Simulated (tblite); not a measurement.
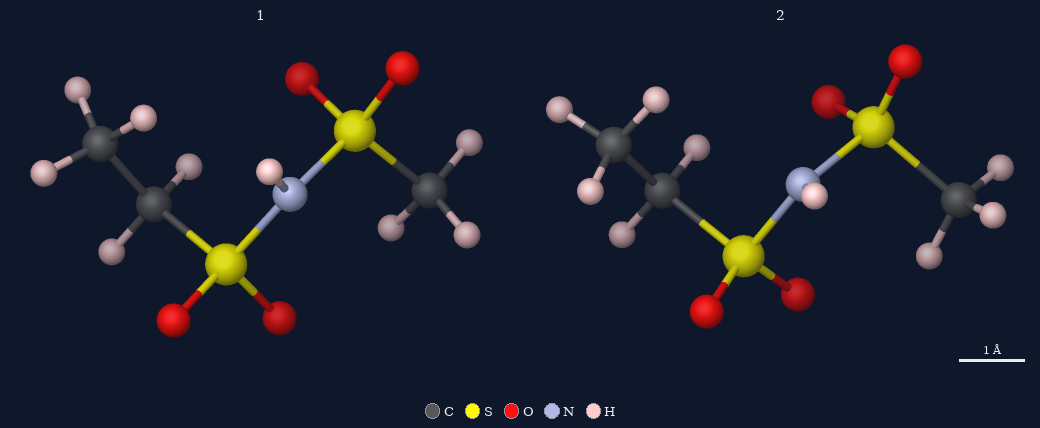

Two geometries of C3H9NO4S2, drawn at one scale. One is the start of a relaxation, the other its converged end. The picture is a ball-and-stick view, seen at a tilt.

All numbers below come from GFN2-xTB geometry optimisation, gas phase in tblite. 

Q: Which one is relaxed?

A: Structure 2 is the relaxed one. The largest moves after the best rigid fit, 0.80 Å, are those of H atoms. By element the largest moves are H 0.80 Å, O 0.59 Å, C 0.36 Å, S 0.36 Å, N 0.34 Å. Near-neighbour distances that change, for instance: O–S 1.512 → 1.428 Å, C–H 1.126 → 1.082 Å, H–N 1.028 → 1.003 Å, C–C 1.489 → 1.510 Å. Among the angles between lasting bonds that change: O–S–O 107.6° → 118.4°, O–S–N 114.6° → 105.9°, O–S–O 110.6° → 117.4°. Groups turn about C–C by about 30°. Over 101 geometry steps the energy falls by 130.6 kJ/mol.
